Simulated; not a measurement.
## Geometry relaxation of CH$_{5}$AlCl$_{2}$O (part 2 of 2)

The same run, continued: CH$_{5}$AlCl$_{2}$O; RKS PBE0-D4/def2-SVP. The input holds or restrains some coordinates.

Geometry of the input (Å):
```
Al -1.4419  0.3523  -0.2904
H  -1.7070  -1.0415  0.6880
Cl -2.0449  -0.1299  -2.1747
Cl -2.1535  1.9599  0.7366
H  -0.5896  -0.8767  0.5864
O  0.2413  -0.0272  0.0394
C  1.6488  -0.0564  0.0915
H  2.0365  0.9490  -0.0692
H  1.9718  -0.4071  1.0741
H  2.0386  -0.7225  -0.6816
```

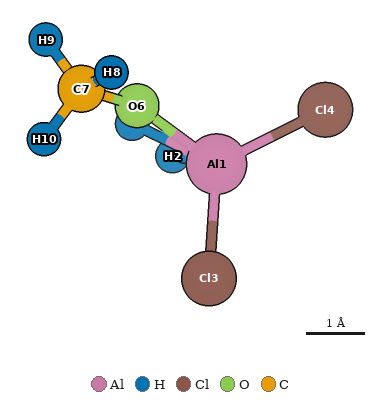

Figure 1. The geometry at step 9 of the log (ball-and-stick view, seen at a tilt; atoms are numbered from 1 in the order of the input).

Trajectory as extended XYZ, continued:
```
10
Properties=species:S:1:pos:R:3:forces:R:3 step=3 energy=-34784.26213
Al   -1.4370    0.3227   -0.2716   -0.6744   0.5271  -0.4009
H    -1.6797   -1.0750    0.7071    0.8826  -0.1406   0.0925
Cl   -2.0704   -0.0397   -2.2486    0.0376   0.0075   0.0742
Cl   -2.1809    2.0418    0.6915    0.0340  -0.0529  -0.0262
H    -0.5530   -0.9601    0.6487   -0.4424   0.5138  -0.3325
O     0.2351   -0.0828    0.0825    0.2203  -1.0004   0.7155
C     1.6394   -0.0604    0.0926   -0.0774   0.1285  -0.1004
H     1.9935    0.9638   -0.0960    0.0021   0.0054  -0.0082
H     2.0103   -0.3818    1.0774    0.0053   0.0127  -0.0072
H     2.0427   -0.7287   -0.6835    0.0122  -0.0011  -0.0067
10
Properties=species:S:1:pos:R:3:forces:R:3 step=4 energy=-34784.27371
Al   -1.4052    0.3227   -0.2535   -0.5778   0.3564  -0.2979
H    -1.7508   -1.0817    0.6837    0.8377  -0.2588   0.2131
Cl   -1.9183    0.0140   -2.2692   -0.0174   0.0176  -0.0141
Cl   -2.0966    2.0642    0.6986   -0.0140   0.0147  -0.0114
H    -0.6174   -1.0516    0.7088   -0.4232   0.6713  -0.4712
O     0.2162   -0.1869    0.1907    0.4875  -1.0063   0.6380
C     1.6220   -0.0620    0.0872   -0.3656   0.3422  -0.1434
H     1.8221    0.9853   -0.1968    0.2318  -0.1148   0.1467
H     2.1013   -0.2907    1.0554   -0.0851   0.0558  -0.1623
H     2.0267   -0.7135   -0.7047   -0.0740  -0.0781   0.1025
10
Properties=species:S:1:pos:R:3:forces:R:3 step=5 energy=-34784.28379
Al   -1.4123    0.3133   -0.2500   -0.6010   0.5049  -0.4128
H    -1.7463   -1.0948    0.6858    0.9490  -0.1955   0.1885
Cl   -1.9516    0.0091   -2.2613   -0.0017  -0.0072   0.0122
Cl   -2.1156    2.0584    0.6892   -0.0064  -0.0153   0.0119
H    -0.6139   -1.0355    0.6966   -0.4330   0.4832  -0.3396
O     0.2208   -0.1720    0.1781    0.2863  -0.6246   0.4983
C     1.6213   -0.0455    0.0789    0.0085  -0.0550   0.1066
H     1.9026    0.9956   -0.1720   -0.1739  -0.2110   0.0203
H     2.0812   -0.3014    1.0486   -0.0249   0.0404  -0.0997
H     2.0139   -0.7274   -0.6936   -0.0029   0.0800   0.0145
10
Properties=species:S:1:pos:R:3:forces:R:3 step=6 energy=-34784.28820
Al   -1.4050    0.3184   -0.2460   -0.6174   0.4760  -0.3961
H    -1.7436   -1.0920    0.6849    0.9486  -0.1904   0.2072
Cl   -1.8987    0.0000   -2.2657    0.0066  -0.0076  -0.0078
Cl   -2.1521    2.0505    0.6792   -0.0184   0.0109   0.0131
H    -0.6121   -1.0222    0.7144   -0.4437   0.4724  -0.3408
O     0.2234   -0.1428    0.2248    0.0728  -0.6489   0.5207
C     1.6160   -0.0492    0.0763    0.0586   0.0178   0.0616
H     1.9059    0.9892   -0.1655   -0.1095  -0.1361   0.0162
H     2.1032   -0.3331    1.0204    0.0398   0.0151  -0.0005
H     1.9632   -0.7188   -0.7228    0.0627  -0.0091  -0.0736
10
Properties=species:S:1:pos:R:3:forces:R:3 step=7 energy=-34784.29000
Al   -1.4025    0.3216   -0.2417   -0.6220   0.4657  -0.3898
H    -1.7437   -1.0903    0.6858    0.9444  -0.1891   0.2118
Cl   -1.8674   -0.0025   -2.2664    0.0021  -0.0074  -0.0247
Cl   -2.1708    2.0481    0.6751   -0.0208   0.0166   0.0133
H    -0.6126   -1.0177    0.7217   -0.4416   0.4727  -0.3381
O     0.2233   -0.1311    0.2457    0.0416  -0.6598   0.5375
C     1.6132   -0.0514    0.0743    0.0655   0.0227   0.0325
H     1.9059    0.9856   -0.1655   -0.0833  -0.1069   0.0146
H     2.1135   -0.3457    1.0074    0.0510   0.0061   0.0194
H     1.9412   -0.7166   -0.7363    0.0632  -0.0206  -0.0766
10
Properties=species:S:1:pos:R:3:forces:R:3 step=8 energy=-34784.29641
Al   -1.3849    0.3389   -0.2157   -0.8685   0.5062  -0.5031
H    -1.7375   -1.0807    0.6957    0.8686  -0.1903   0.2079
Cl   -1.6742   -0.0291   -2.2765    0.0567   0.0352   0.1433
Cl   -2.3022    2.0324    0.6398    0.0466  -0.0944  -0.0699
H    -0.6102   -0.9818    0.7708   -0.4103   0.5433  -0.2917
O     0.2176   -0.0411    0.3955    0.7022  -0.8833   0.4913
C     1.5958   -0.0657    0.0614   -0.1413  -0.1609  -0.0612
H     1.9164    0.9633   -0.1463    0.0601   0.0634  -0.0361
H     2.1907   -0.4465    0.9125   -0.2114   0.0339  -0.1466
H     1.7886   -0.6897   -0.8371   -0.1026   0.1471   0.2661
10
Properties=species:S:1:pos:R:3:forces:R:3 step=9 energy=-34784.30157
Al   -1.3919    0.3351   -0.2085   -0.7461   0.4842  -0.5083
H    -1.7346   -1.0932    0.6930    0.8638  -0.1495   0.2424
Cl   -1.6749   -0.0031   -2.2700    0.0082   0.0025   0.0501
Cl   -2.2891    2.0348    0.6462    0.0138  -0.0564  -0.0142
H    -0.6082   -0.9876    0.7722   -0.3750   0.5019  -0.3622
O     0.2199   -0.0590    0.3682    0.3115  -0.7812   0.6070
C     1.5945   -0.0638    0.0577   -0.0449  -0.0826  -0.0123
H     1.9081    0.9640   -0.1746    0.0344   0.0127  -0.0115
H     2.1696   -0.4175    0.9281   -0.0414   0.0187  -0.0609
H     1.8067   -0.7098   -0.8121   -0.0243   0.0498   0.0700
10
Properties=species:S:1:pos:R:3:forces:R:3 step=10 energy=-34784.30652
Al   -1.3842    0.3483   -0.2016   -0.8368   0.4652  -0.5130
H    -1.7205   -1.0819    0.6994    0.8521  -0.1570   0.2180
Cl   -1.5926   -0.0085   -2.2701    0.0074   0.0257   0.0686
Cl   -2.3630    2.0050    0.6500    0.0447  -0.0628  -0.0525
H    -0.5964   -0.9574    0.7835   -0.3897   0.5131  -0.3110
O     0.2236   -0.0093    0.4093    0.3905  -0.7950   0.6241
C     1.5857   -0.0694    0.0497   -0.0512  -0.0425  -0.0513
H     1.9366    0.9470   -0.1857    0.0134  -0.0343  -0.0093
H     2.1732   -0.4558    0.8966   -0.0275   0.0184  -0.0396
H     1.7377   -0.7180   -0.8310   -0.0029   0.0692   0.0659
10
Properties=species:S:1:pos:R:3:forces:R:3 step=11 energy=-34784.30789
Al   -1.3779    0.3449   -0.1795   -0.9471   0.5503  -0.6432
H    -1.6990   -1.0955    0.7105    0.7871  -0.1121   0.2035
Cl   -1.4875    0.0122   -2.2631    0.0161  -0.0136   0.1178
Cl   -2.4284    1.9891    0.6119    0.0628  -0.1078  -0.0236
H    -0.5817   -0.9326    0.8154   -0.3181   0.5303  -0.2775
O     0.2234    0.0410    0.4759    0.6977  -0.9248   0.5970
C     1.5685   -0.0755    0.0406   -0.1554  -0.0470  -0.0770
H     1.9505    0.9291   -0.1968   -0.0073  -0.0279  -0.0038
H     2.1863   -0.5016    0.8482   -0.1091   0.0322  -0.0660
H     1.6460   -0.7112   -0.8632   -0.0266   0.1204   0.1728
10
Properties=species:S:1:pos:R:3:forces:R:3 step=12 energy=-34784.31089
Al   -1.3693    0.3594   -0.1823   -0.9407   0.4237  -0.5953
H    -1.7001   -1.0855    0.6968    0.8103  -0.1201   0.2541
Cl   -1.4609   -0.0161   -2.2576    0.0034   0.0432   0.0817
Cl   -2.4369    1.9779    0.6304    0.0518  -0.0522  -0.0547
H    -0.5846   -0.9214    0.8186   -0.3670   0.4907  -0.3065
O     0.2262    0.0492    0.4841    0.6067  -0.8182   0.6046
C     1.5636   -0.0743    0.0374   -0.1101  -0.0289  -0.0315
H     1.9558    0.9268   -0.1965   -0.0085  -0.0131   0.0040
H     2.1789   -0.5132    0.8377   -0.0415   0.0179  -0.0385
H     1.6272   -0.7030   -0.8685   -0.0045   0.0572   0.0820
10
Properties=species:S:1:pos:R:3:forces:R:3 step=13 energy=-34784.31302
Al   -1.3601    0.3477   -0.1775   -0.9363   0.4568  -0.5429
H    -1.7052   -1.0897    0.7085    0.8222  -0.1167   0.2419
Cl   -1.4277   -0.0176   -2.2484    0.0086  -0.0072  -0.0275
Cl   -2.4175    1.9823    0.6017   -0.0111   0.0133   0.0006
H    -0.5896   -0.9280    0.8327   -0.3422   0.4473  -0.2759
O     0.2274    0.0411    0.5095    0.4280  -0.7734   0.6004
C     1.5506   -0.0699    0.0331    0.0575  -0.0244   0.0421
H     1.9398    0.9362   -0.1825   -0.0085   0.0048  -0.0023
H     2.1821   -0.5276    0.8084   -0.0088   0.0063  -0.0084
H     1.6003   -0.6747   -0.8854   -0.0094  -0.0069  -0.0280
10
Properties=species:S:1:pos:R:3:forces:R:3 step=14 energy=-34784.31319
Al   -1.3621    0.3511   -0.1747   -0.9172   0.3965  -0.5852
H    -1.6976   -1.0895    0.7098    0.7813  -0.1218   0.2547
Cl   -1.4180   -0.0174   -2.2487    0.0036   0.0038   0.0166
Cl   -2.4299    1.9819    0.5974   -0.0060   0.0116   0.0045
H    -0.5830   -0.9256    0.8396   -0.3435   0.5146  -0.3265
O     0.2270    0.0473    0.5099    0.4961  -0.8220   0.6590
C     1.5512   -0.0729    0.0337   -0.0551   0.0507  -0.0798
H     1.9425    0.9332   -0.1804    0.0143  -0.0177   0.0111
H     2.1802   -0.5372    0.8051    0.0071  -0.0161   0.0192
H     1.5898   -0.6709   -0.8915    0.0195   0.0004   0.0263
10
Properties=species:S:1:pos:R:3:forces:R:3 step=15 energy=-34784.31349
Al   -1.3623    0.3492   -0.1735   -0.9291   0.4304  -0.5749
H    -1.6987   -1.0889    0.7147    0.7948  -0.1142   0.2449
Cl   -1.4120   -0.0239   -2.2455   -0.0012  -0.0008  -0.0051
Cl   -2.4318    1.9823    0.5934   -0.0013   0.0001  -0.0001
H    -0.5839   -0.9231    0.8398   -0.3368   0.4872  -0.2984
O     0.2272    0.0495    0.5119    0.4786  -0.8021   0.6368
C     1.5493   -0.0709    0.0311   -0.0039   0.0052  -0.0098
H     1.9486    0.9340   -0.1718   -0.0040   0.0000   0.0016
H     2.1768   -0.5463    0.7978    0.0010  -0.0062   0.0060
H     1.5869   -0.6620   -0.8978    0.0018   0.0004  -0.0009
```

The PBE0-D4/def2-SVP run behind this (10 atoms in its input) took 24 s on 8 threads of Arm Neoverse V1. Launch command: `dft run in.yaml --threads 8 --pin off --events-out ev --progress --plain --max-ram 19148MiB`. The host was shared with other jobs. The program was a development build.
